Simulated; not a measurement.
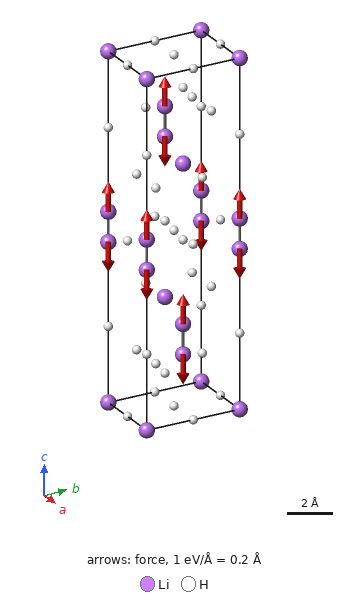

Starting geometry of solid Li3H8 (a generated structure, set up in R-3m) (coarse preliminary run) with the computed forces as red arrows. Style: ball-and-stick. Shown: the conventional cell (3 times the calculation's cell), slightly off an axis. Lengths and directions refer to the drawn axes.

Level of theory: DFT PBE, scalar-relativistic, plane waves, PAW. Settings: plane-wave cutoff 420 eV; k-point mesh 6 × 6 × 6; occupations gaussian; smearing width 0.1 eV; no spin polarisation; cell and atoms relaxed; force threshold 0.04 eV/Å; at most 70 steps.

Question: Is this structure relaxed? If not, where do the atoms go?

Answer: It isn't relaxed: the largest force vector, on Li atoms, is 6.90 eV/Å. The final displacements follow the starting forces only in part (cosine between the two patterns 0.77). The largest moves relative to the cell, 0.75 Å, are those of H atoms. By element the largest moves are H 0.75 Å, Li 0.64 Å. The volume changes by −54.4 %, with a = b 6.052 → 4.212 Å (−30.4 %), c 16.108 → 15.162 Å (−5.9 %). Some distances before and after: Li–Li 1.394 → 2.602 Å, H–Li 3.026 → 2.106 Å, H–Li 2.646 → 1.727 Å. New near contacts form: H–Li (2.65 → 1.73 Å). Near contacts open: Li–Li (1.39 → 2.60 Å). The space group stays R-3m (No. 166). Over 7 accepted moves (8 points after the start) the energy falls by 10.928 eV per cell of the calculation. The largest force component goes from 6.9 to 0.033 eV/Å. Pressure: −7.53 GPa at the start and −0.18 GPa at the end. The SCF was repeated once at an unchanged geometry on a basis and grid sized afresh for the cell, which shifted the energy by 14.9 meV per cell of the calculation at most.

Time and hardware: the PBE cell relaxation behind this (11 atoms in its input) took 48 s of wall time on one thread of Intel Xeon at 2.7 GHz, with a peak memory of 0.45 GiB. The command was `dft run input.yaml --threads 1 --pin off --max-ram 2560MiB --backend cpu --events-out ev --progress --plain --runs-dir out`. The host was shared, and the program was a development build.
